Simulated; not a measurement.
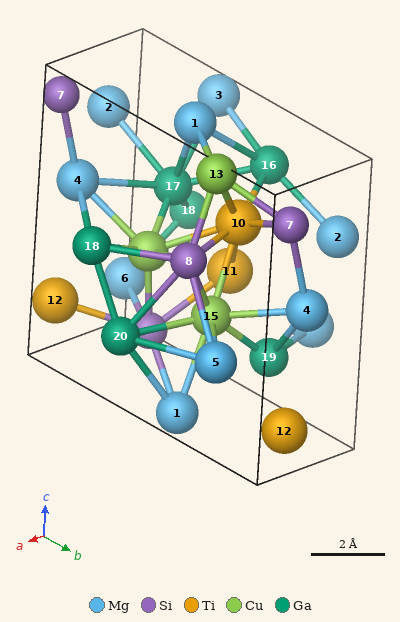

**Figure 1.** The input geometry (ball-and-stick view of the reduced cell, seen slightly off an axis; atoms are numbered from 1 in the order of the input). An atom can appear more than once, as a periodic image.

## Density-of-states calculation, with input and output: Mg6Ti3Ga5Cu3Si3 (part 1 of 2)

System: Mg6Ti3Ga5Cu3Si3 (P1, 20 atoms in the cell).
Method: DFT PBE, scalar-relativistic, plane waves, PAW, no spin polarisation.

The structure was built on a prototype by a generator; it need not be a known phase. It belongs to a series of runs on one base structure; here: elements placed on the bcc lattice with unlike neighbours, relaxed in part. Figures and captions count atoms from 1; the log counts them from 0 in places.

## The program's output
```
scf.n_extra_bands = 10 over 115 filled bands (N_el = 230.0): the run solves 125 bands
Engine: dft, x86_64-unknown-linux-gnu
Pseudopotentials: kind: paw
Pseudopotential: Mg, paw, valence charge 10, recommended cutoff 420 eV (normal), Mg.paw
Pseudopotential: Si, paw, valence charge 4, recommended cutoff 420 eV (normal), Si.paw
Pseudopotential: Ti, paw, valence charge 12, recommended cutoff 420 eV (normal), Ti.paw
Pseudopotential: Cu, paw, valence charge 19, recommended cutoff 420 eV (normal), Cu.paw
Pseudopotential: Ga, paw, valence charge 13, recommended cutoff 420 eV (normal), Ga.paw
Functional definition: PBE
  parameter kappa = 0.804
  parameter beta = 0.06672455060314922
  exchange = pbe_x(kappa = kappa, mu = beta*pi^2/3)
  correlation = pbe_c(beta = beta)
Crystal: 20 atoms, lattice volume = 349.996 Å³
Basis set: ecut = 420 eV, 6823 PW (Γ), exchange–correlation on 90×100×108 points (8 copies of the dense FFT grid, shifted against one another)
Bands: 125, of which v1, the nominal top of the filled ones, is band 115 counted from 1 (114 counted from 0)
Symmetry: 1 space group operations
Space group: P1 (ITA 1), of the structure as read, at distance tolerance 7.0e-5 Å
k-points: 63 of 125 (time reversal used)
Non-local potential: Mg, projectors of the file, l = 0: 3, l = 1: 2, l = 2: 1
Non-local potential: Si, projectors of the file, l = 0: 2, l = 1: 2, l = 2: 2
Non-local potential: Ti, projectors of the file, l = 0: 3, l = 1: 2, l = 2: 3, l = 3: 1
Non-local potential: Cu, projectors of the file, l = 0: 3, l = 1: 2, l = 2: 3, l = 3: 1
Non-local potential: Ga, projectors of the file, l = 0: 2, l = 1: 2, l = 2: 3, l = 3: 1
PAW form: soft (Blöchl's): semilocal exchange-correlation on the pseudo side does not see the compensation charge
PAW one-centre angular grid: Mg, 110 points (default); XC on 64 Gauss nodes
PAW one-centre angular grid: Si, 110 points (default); XC on 64 Gauss nodes
PAW one-centre angular grid: Ti, 590 points (default); XC on 64 Gauss nodes
PAW one-centre angular grid: Cu, 590 points (default); XC on 64 Gauss nodes
PAW one-centre angular grid: Ga, 590 points (default); XC on 64 Gauss nodes
Initial density: superposition of atomic densities (neutral atoms: chi_scale 0, normalization atom), corrected by the library's trained network
Initial wavefunctions: pseudopotential atomic-orbital guess
Functional: x = pbe(κ = 0.804, μ = 0.2195149727645171), c = pbe(β = 0.06672455060314922)
SCF iter   1: F=—  HF=-59742.470767 eV  |F-HF|=—  |Δ(HF+E_count)|=         —  Δρ=3.91e-3  dr2=7.17e-2  ethr=1.77e-3  ⟨swp⟩=6.0  Hψ=28448  notcnv=0
preconditioner: auto → Kerker (q_TF=auto, 2.544 Å⁻¹)  [metal: Δε(μ)=0.005 eV  Ē_g=8.699 eV  σ=0.100 eV  W_gap=0.03  n_scr=94 (ndim 8)  ℏωp=23.0 eV  f_vac=0.000  D(μ)=11.80/eV (n_scr^D=88)]
SCF iter   2: F=—  HF=-59742.465952 eV  |F-HF|=—  |Δ(HF+E_count)|=   4.82e-3  Δρ=2.07e-3  dr2=2.23e-2  ethr=3.12e-5  ⟨swp⟩=2.0  Hψ=13182  notcnv=0
SCF iter   3: F=—  HF=-59742.464211 eV  |F-HF|=—  |Δ(HF+E_count)|=   1.74e-3  Δρ=1.04e-3  dr2=3.60e-3  ethr=9.71e-6  ⟨swp⟩=2.0  Hψ=9982  notcnv=0
SCF iter   4: F=—  HF=-59742.463851 eV  |F-HF|=—  |Δ(HF+E_count)|=   3.60e-4  Δρ=6.97e-4  dr2=1.39e-3  ethr=1.56e-6  ⟨swp⟩=2.0  Hψ=14988  notcnv=0
SCF iter   5: F=—  HF=-59742.463582 eV  |F-HF|=—  |Δ(HF+E_count)|=   2.69e-4  Δρ=1.72e-4  dr2=1.45e-4  ethr=6.03e-7  ⟨swp⟩=2.0  Hψ=9554  notcnv=0
SCF iter   6: F=—  HF=-59742.463539 eV  |F-HF|=—  |Δ(HF+E_count)|=   4.33e-5  Δρ=1.19e-4  dr2=4.34e-5  ethr=6.29e-8  ⟨swp⟩=2.0  Hψ=14239  notcnv=0
SCF iter   7: F=—  HF=-59742.463526 eV  |F-HF|=—  |Δ(HF+E_count)|=   1.30e-5  Δρ=2.99e-5  dr2=4.46e-6  ethr=1.89e-8  ⟨swp⟩=2.0  Hψ=14982  notcnv=0
SCF iter   8: F=—  HF=-59742.463526 eV  |F-HF|=—  |Δ(HF+E_count)|=   3.08e-7  Δρ=2.14e-5  dr2=1.49e-6  ethr=1.94e-9  ⟨swp⟩=2.0  Hψ=14430  notcnv=0
SCF iter   9: F=—  HF=-59742.463525 eV  |F-HF|=—  |Δ(HF+E_count)|=   4.02e-7  Δρ=6.20e-6  dr2=1.89e-7  ethr=6.47e-10  ⟨swp⟩=2.0  Hψ=11943  notcnv=0
SCF iter  10: F=-59742.463525 eV  HF=-59742.463525 eV  |F-HF|=3.89e-8  |Δ(HF+E_count)|=   6.30e-9  Δρ=3.78e-6  dr2=5.10e-8  ethr=4.35e-11  ⟨swp⟩=11.0  Hψ=55420  notcnv=0
SCF 1 converged in 10 iterations: F = -59742.463525 eV  dr2 = 5.10e-8
  greatest PAW one-centre occupation: 1.000 electrons in one spin orbital (limit 2), on the Cu atom at site 13 (counted from 0), in its partial waves of l = 0
```

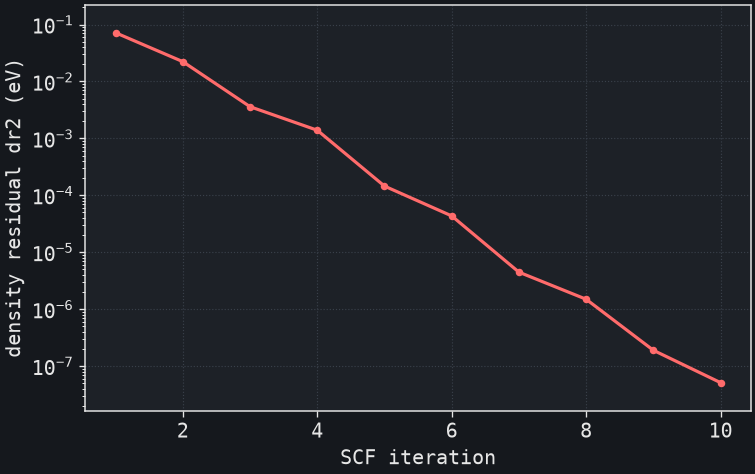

**Figure 2.** Convergence of the self-consistent field: density residual dr2 against the SCF iteration. The residual falls at every step.

```
SCF converged after 10 iterations
Free energy (F): -59742.463525 eV
Harris-Foulkes:  -59742.463525 eV  (|F-HF|=3.89e-8)
Internal energy: -59742.403785 eV  (E = F + TS)
E sigma→0 (E₀):  -59742.433655 eV
Entropy (-TS):   -0.059740 eV (-2.987 meV/atom)
Fermi energy:    9.779413 eV
--- Per-component energies (eV) ---
  E_band       = -4118.974239
  E_kinetic    = 2869.158735
  E_local      = -39927.031771  (includes V_loc(G=0)·N_el)
  E_nonlocal   = 3948.864796
  E_hartree    = 17214.050691
  E_xc         = -1250.401045
  E_vxc        = -1372.724988  (∫ρ·V_xc dr)
  E_paw        = -21348.311647  (= ΣΔE_a)
  E_vpaw       = -4065.329403  (= ΣTr[D̂ρ^β])
  E_aug_tail   = 0.000646  (compensation charges beyond the density's cutoff)
  E_ewald      = -21248.734190
  E_smearing   = -0.059740  (= −TS)
  E_closure    = 0.000000  (closes the sum)
  Σ components = -59742.463525   (vs F -59742.463525, Δ=0.00e0)
--- Forces (eV/Å), atoms counted from 1 ---
  atom   1  Mg    -0.00818460     0.01503458     0.00302346
  atom   2  Mg     0.00646258    -0.00015760    -0.00676171
  atom   3  Mg     0.00491642     0.00544890    -0.00243936
  atom   4  Mg    -0.01190225    -0.00043982    -0.01921050
  atom   5  Mg     0.00425607    -0.02525796     0.02861526
  atom   6  Mg     0.00397245    -0.00141054    -0.00741652
  atom   7  Si    -0.00657901    -0.04336828    -0.00748055
  atom   8  Si    -0.02371098    -0.01551471     0.00299152
  atom   9  Si     0.00666058     0.00758255    -0.02933071
  atom  10  Ti     0.02692084    -0.00648829     0.01594913
  atom  11  Ti    -0.00203519     0.05197144     0.00357592
  atom  12  Ti    -0.03887651     0.02499742    -0.00585173
  atom  13  Cu    -0.00347845     0.00146366     0.00857375
  atom  14  Cu     0.00061006    -0.00407548     0.00036879
  atom  15  Cu     0.01012848    -0.01973747    -0.00906958
  atom  16  Ga    -0.00772662    -0.02242777    -0.01543982
  atom  17  Ga     0.01243664     0.00605574     0.01690635
  atom  18  Ga     0.04552455    -0.00809501     0.01147976
  atom  19  Ga    -0.04530433     0.00679516     0.02158610
  atom  20  Ga     0.02592723     0.02761064    -0.01009365
  max |Σ_I F_I| component: 2.41e-5 eV/Å
--- Stress (GPa, compression-positive) ---
        0.044889       0.092375       0.063854
        0.092375      -0.031531       0.083180
        0.063854       0.083179      -0.092084
  P = ⅓ Tr σ = -0.0262 GPa (-0.262 kbar)
--- Band table (eV; the first three rows and the last of 63) ---
  k-point 0: bands = ["-103.5316", "-103.3484", "-103.3460", "-66.2776", "-66.2244", "-66.0870", "-66.0223", "-65.9552", "-65.8902", "-60.9348", "-60.8910", "-60.8590", "-60.7637", "-60.7213", "-60.7157", "-60.7100", "-60.6911", "-60.6615", "-47.2691", "-47.0824", "-46.9333", "-33.0432", "-33.0388", "-33.0138", "-32.9923", "-32.9803", "-32.9619", "-32.8596", "-32.8495", "-32.8137", "-32.7960", "-32.7835", "-32.7509", "-32.7264", "-32.7076", "-32.6975", "-32.6704", "-32.6438", "-32.6191", "-23.5880", "-23.5515", "-23.4704", "-23.4269", "-23.3940", "-23.3282", "-23.3239", "-23.1632", "-23.1059", "-5.1157", "-5.0692", "-5.0433", "-4.9928", "-4.9804", "-4.9636", "-4.9547", "-4.9213", "-4.9078", "-4.8945", "-4.8729", "-4.8685", "-4.8615", "-4.8302", "-4.8213", "-4.8065", "-4.7699", "-4.7677", "-4.7600", "-4.7442", "-4.7394", "-4.7348", "-4.7037", "-4.6823", "-4.6713", "-0.5748", "1.2912", "1.7728", "1.9940", "2.4767", "3.1234", "3.6930", "4.0642", "4.6599", "5.1821", "5.4186", "5.4407", "5.5680", "5.6953", "5.8293", "6.0064", "6.1297", "6.2087", "6.2197", "6.2543", "6.3088", "6.4223", "6.4513", "6.5633", "6.5744", "6.7055", "6.7773", "6.8697", "7.0153", "7.2513", "7.5532", "7.7940", "7.9393", "8.2518", "8.4683", "8.5709", "8.7170", "8.8083", "8.9120", "9.1375", "9.7347", "9.8539", "10.0191", "10.1944", "10.4318", "10.7081", "10.7844", "10.9678", "11.0713", "11.2084", "11.3954", "11.4936"]
  k-point 1: bands = ["-103.5316", "-103.3484", "-103.3460", "-66.2776", "-66.2244", "-66.0870", "-66.0223", "-65.9552", "-65.8902", "-60.9348", "-60.8910", "-60.8590", "-60.7637", "-60.7213", "-60.7157", "-60.7100", "-60.6911", "-60.6615", "-47.2691", "-47.0824", "-46.9333", "-33.0432", "-33.0388", "-33.0138", "-32.9923", "-32.9803", "-32.9619", "-32.8596", "-32.8495", "-32.8137", "-32.7960", "-32.7835", "-32.7509", "-32.7264", "-32.7076", "-32.6975", "-32.6704", "-32.6438", "-32.6191", "-23.5880", "-23.5515", "-23.4703", "-23.4269", "-23.3939", "-23.3282", "-23.3239", "-23.1632", "-23.1059", "-5.1157", "-5.0693", "-5.0432", "-4.9926", "-4.9804", "-4.9634", "-4.9547", "-4.9213", "-4.9085", "-4.8945", "-4.8734", "-4.8686", "-4.8599", "-4.8305", "-4.8214", "-4.8065", "-4.7703", "-4.7674", "-4.7598", "-4.7441", "-4.7399", "-4.7345", "-4.7038", "-4.6825", "-4.6712", "-0.4822", "0.9073", "1.7699", "2.1956", "2.4756", "3.1125", "3.8110", "4.3113", "4.7137", "5.1591", "5.2872", "5.4950", "5.5987", "5.7519", "5.8941", "6.0007", "6.0742", "6.1645", "6.1955", "6.2461", "6.3216", "6.4125", "6.4859", "6.5292", "6.5845", "6.6723", "6.7790", "6.8561", "6.9821", "7.2217", "7.5039", "7.6713", "7.8789", "8.0658", "8.3370", "8.5771", "8.6890", "8.9436", "9.1753", "9.3476", "9.5207", "9.7557", "9.9757", "10.1234", "10.3895", "10.6557", "10.7742", "10.9718", "11.0893", "11.2277", "11.3820", "11.4892"]
```

The PBE single point behind this (20 atoms in its input) took 1.9 min of wall time on 4 threads of Intel Xeon Platinum 8375C (Ice Lake), with a peak memory of 2.5 GiB. Launch command: `dft run input.yaml --threads 4 --pin off --max-ram 9216MiB --backend cpu --events-out ev --progress --plain --runs-dir out`. The host was shared, and the program was a development build.
